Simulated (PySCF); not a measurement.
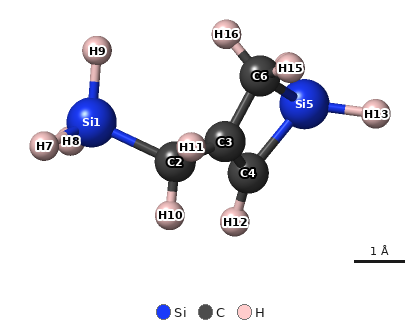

Fig. 1: The structure as given in the input (ball-and-stick view, seen at a tilt; atoms are numbered from 1 in the order of the input). Bond lengths as drawn: C–C 1.34 to 1.51 Å, C–H 1.08 to 1.09 Å, C–Si 1.88 to 1.93 Å and H–Si 1.46 to 1.47 Å.

# C$_{4}$H$_{10}$Si$_{2}$: excited-state calculation

System: C$_{4}$H$_{10}$Si$_{2}$, SMILES [SiH3]CC1=C[SiH2]C1.
Method: TDDFT CAM-B3LYP/def2-SVPD, vertical, gas phase, core orbitals frozen in the response (PySCF 2.14.0).

The geometry comes from this level: GFN2-xTB.

## The program's output
```
coarse grid: 13792 points
cycle   1  E = -736.8534241290  dE =  6.002e-01  |g| = 3.766e-01  |ddm| = 6.101e+00
cycle   2  E = -736.8644321932  dE = -1.101e-02  |g| = 3.344e-01  |ddm| = 1.123e+00
cycle   3  E = -736.8948669309  dE = -3.043e-02  |g| = 3.933e-02  |ddm| = 6.349e-01
cycle   4  E = -736.8952556741  dE = -3.887e-04  |g| = 2.242e-02  |ddm| = 1.295e-01
cycle   5  E = -736.8953805962  dE = -1.249e-04  |g| = 4.532e-03  |ddm| = 4.203e-02
cycle   6  E = -736.8953863991  dE = -5.803e-06  |g| = 1.582e-03  |ddm| = 1.179e-02
final grid: 122408 points
cycle   7  E = -737.0024870715  dE = -2.180e-05  |g| = 3.571e-03  |ddm| = 9.025e-02
cycle   8  E = -737.0024860216  dE =  1.050e-06  |g| = 4.182e-03  |ddm| = 1.532e-02
cycle   9  E = -737.0024906541  dE = -4.632e-06  |g| = 3.915e-04  |ddm| = 7.605e-03
cycle  10  E = -737.0024906891  dE = -3.508e-08  |g| = 1.716e-04  |ddm| = 8.973e-04
cycle  11  E = -737.0024906969  dE = -7.774e-09  |g| = 2.875e-05  |ddm| = 3.603e-04
cycle  12  E = -737.0024906972  dE = -2.708e-10  |g| = 7.749e-06  |ddm| = 8.414e-05
```

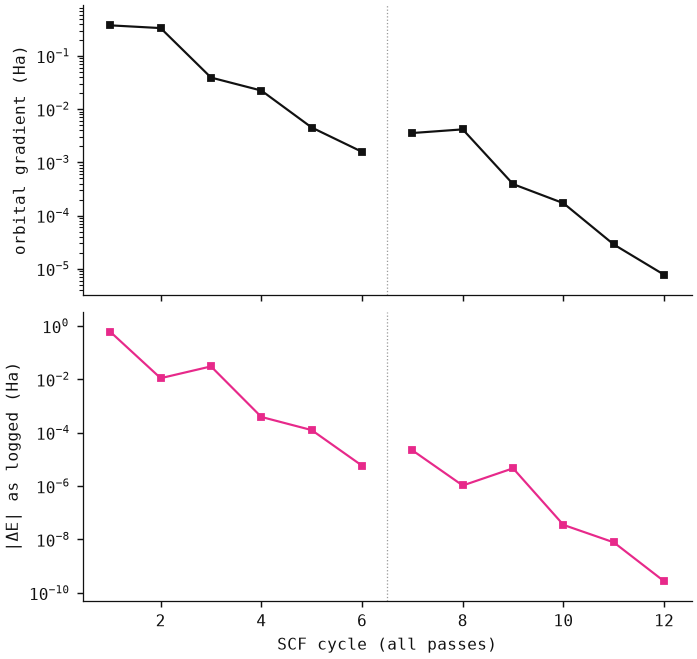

Fig. 2: Convergence of the self-consistent field: orbital gradient and size of the energy change against the SCF cycle. The dotted line marks the change from a coarse to the final integration grid. The first 6 cycles use a coarse grid, the final grid takes over at cycle 7, and the field converges after 12 cycles in all.

```
converged SCF energy = -737.0024906972

Static polarisability (au): isotropic 99.413, principal 83.125 88.724 126.391

Singlet excitations
state   eV       nm        f      main configurations
  1   6.3990    193.8   0.26468   H->L 0.70
  2   6.4682    191.7   0.04479   H->L+2 0.67, H->L+1 0.23
  3   6.5963    188.0   0.01328   H->L+1 0.59, H->L+2 0.16, H->L 0.12
  4   6.8057    182.2   0.00025   H-1->L 0.37, H-1->L+1 0.19, H-2->L 0.16
  5   7.0291    176.4   0.00024   H-2->L 0.36, H-2->L+1 0.21, H-1->L 0.18
  6   7.2019    172.2   0.00144   H->L+3 0.70, H->L+5 0.12, H->L+4 0.09
  7   7.5228    164.8   0.02788   H->L+4 0.72, H->L+5 0.10
  8   7.6159    162.8   0.14291   H-2->L+2 0.32, H-1->L+2 0.24, H-1->L+1 0.13

Triplet excitations (Tamm-Dancoff, eV): 4.2322 6.2495 6.3446
```

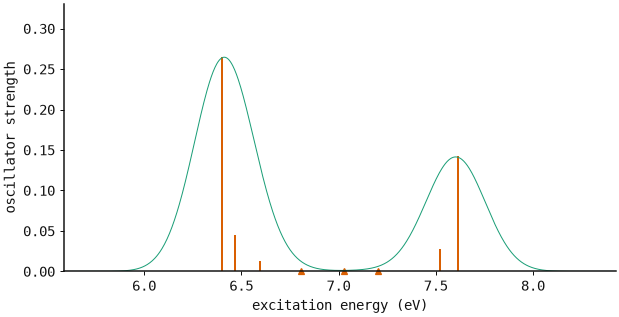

Fig. 3: Computed excitations as sticks (degenerate states added up, dark ones marked on the axis), with a Gaussian envelope of 0.35 eV full width at half maximum, scaled to the tallest. Of the 8 states the lowest lies at 6.40 eV (f = 0.265); the strongest line is at 6.40 eV, or 194 nm (f = 0.265).

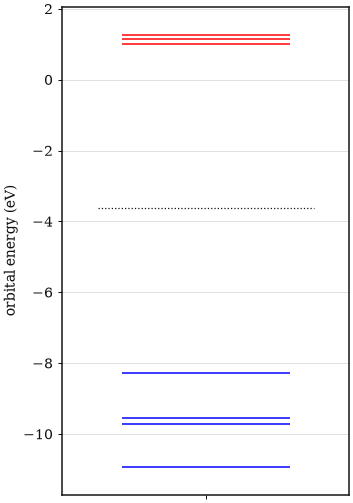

Fig. 4: Orbital energies near the frontier; the dotted line parts filled from empty levels, and levels within 0.02 eV of each other stand side by side. Highest filled −8.28 eV, lowest empty 1.02 eV, 9.30 eV apart.

The run was set up as follows.

## Input file
```
{"job": {"kind": "uv", "xc": "CAM-B3LYP", "basis": "def2-SVPD", "nstates": 8, "ntriplets": 3}, "charge": 0, "multiplicity": 1}
Si    -2.382309     0.373929    -0.263795
C     -1.071347    -0.995778    -0.019030
C      0.296692    -0.441196    -0.062615
C      1.202283    -0.418999    -1.054830
Si     2.488560     0.527583    -0.068645
C      0.958046     0.293563     1.078569
H     -3.708710    -0.248161    -0.253954
H     -2.144857     1.042821    -1.543178
H     -2.295798     1.342654     0.830110
H     -1.194017    -1.749557    -0.799433
H     -1.242831    -1.478895     0.945378
H      1.093418    -0.845822    -2.039744
H      3.707813    -0.167248     0.346990
H      2.785825     1.907912    -0.452656
H      1.084246    -0.323658     1.967952
H      0.415388     1.189798     1.377470
```

The first line tells a small driver script what to run in PySCF; the rest is the geometry in Å.

Launch command:
```bash
OMP_NUM_THREADS=1 python <driver script> task.json out
```

## Summary

| quantity | value |
| --- | --- |
| outcome | converged |
| total energy | −737.002491 hartree |
| HOMO | −8.28 eV |
| LUMO | 1.02 eV |
| dipole moment | 0.71 D |
| mean polarisability | 99.41 a.u. |
| lowest singlet excitation | 6.40 eV |
| hardware | 1 CPU thread, shared host |
| wall time | 1.8 min |
| peak memory | 0.96 GiB |

Hardware: one thread of Intel Xeon at 2.5 GHz. The machine was shared with other jobs.
